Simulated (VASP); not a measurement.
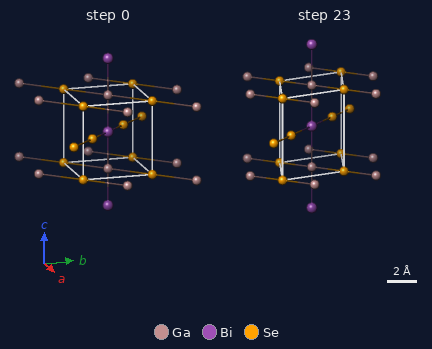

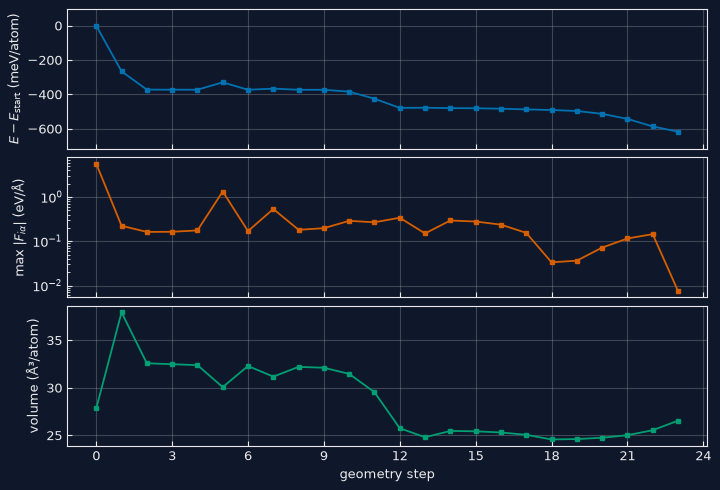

First and last geometry of a relaxation of a crystal of GaBiSe₃ (a generated structure, set up in Cmmm), with the history of the run. The picture is a ball-and-stick view of the cell of the calculation, seen slightly off an axis.

The run lets cell and atoms move.

These are results of Kohn-Sham DFT of a periodic cell, PBE, VASP PAW PBE potentials, recommended (VASP), not measurements.

The input:
```
  PREC = Normal
  ENCUT = 520
  EDIFF = 1E-4
  ISMEAR = 0
  SIGMA = 0.15
  LREAL = False
  LASPH = True
  NELM = 60
  ALGO = Fast
  ISIF = 3
  LWAVE = False
  LCHARG = False
  GGA = PE
  IBRION = 2
  NSW = 24
  EDIFFG = -0.08
```

Run as
```bash
cat potpaw_PBE.64/Ga_d/POTCAR potpaw_PBE.64/Bi_d/POTCAR potpaw_PBE.64/Se/POTCAR > POTCAR
mpirun -np 1 vasp_std > vasp.out
```

> Read the history and describe the run.

The relaxation stopped without meeting its thresholds, so the last structure isn't shown to be converged. The largest moves relative to the cell, 0.33 Å, are those of Se atoms. Ga and Bi stay in place. The volume changes by −4.6 %, with a = b 5.104 → 5.044 Å (−1.2 %), c 5.344 → 5.940 Å (+11.1 %), γ 91.8° → 118.6°. Some distances before and after: Ga–Se 3.553 → 2.576 Å, Bi–Se 3.809 → 2.883 Å, Bi–Se 2.292 → 3.043 Å, Se–Se 3.670 → 3.113 Å. The space group stays Cmmm (No. 65). Over 23 geometry steps the energy falls by 616 meV per atom. Largest force component: 5.6 eV/Å at the start, 0.0076 eV/Å at the end. The pressure goes from 13.59 to 3.53 GPa.

Run time: the PBE cell relaxation behind this (5 atoms in its input) lasted 6.7 min of wall time on one MPI rank of Intel Xeon Platinum 8175M (Skylake/Cascade Lake). The host was shared with other jobs, which can slow a run.
